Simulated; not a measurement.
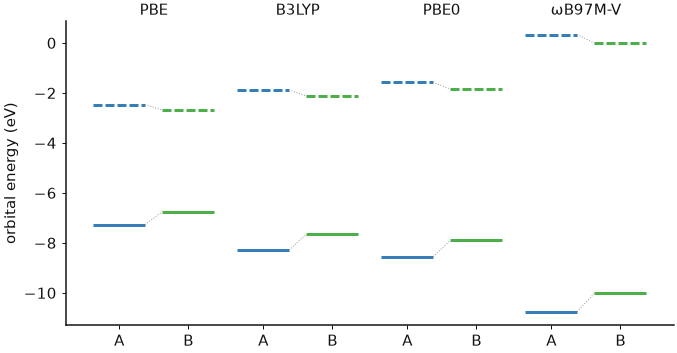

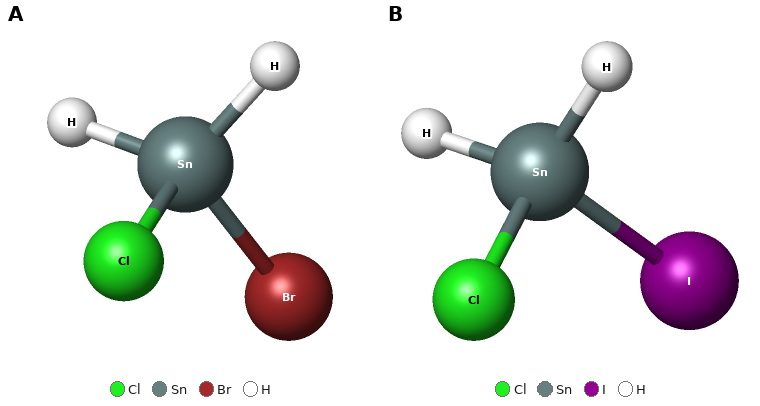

One change: A, SnH₂BrCl (SMILES [Cl][SnH2][Br]), becomes B, SnH₂ICl (SMILES [Cl][SnH2][I]). Br on Sn is replaced by I. HOMO (solid) and LUMO (dashed) computed in def2-TZVPP at PBE0-D4/def2-TZVP geometries, both minima by their frequencies, gas phase. Empty levels above zero depend strongly on the basis.

> What does the change do to HOMO and LUMO?

PBE: the HOMO rises by 0.52 eV, the LUMO falls by 0.22 eV, and the separation goes from 4.80 to 4.07 eV. B3LYP: the HOMO rises by 0.64 eV, the LUMO falls by 0.25 eV, and the separation goes from 6.41 to 5.52 eV. PBE0: the HOMO rises by 0.65 eV, the LUMO falls by 0.28 eV, and the separation goes from 6.98 to 6.05 eV. ωB97M-V: the HOMO rises by 0.73 eV, the LUMO falls by 0.34 eV, and the separation goes from 11.08 to 10.02 eV.

> Do the functionals agree on the effect?

They agree on the direction for both levels; the HOMO shift lies between 0.52 and 0.73 eV and the LUMO shift between −0.34 and −0.22 eV, while the separations themselves differ by up to 6.3 eV between functionals.

Caveats: core potentials past krypton; spin-orbit coupling is left out, and with Sn and I it can shift these values.
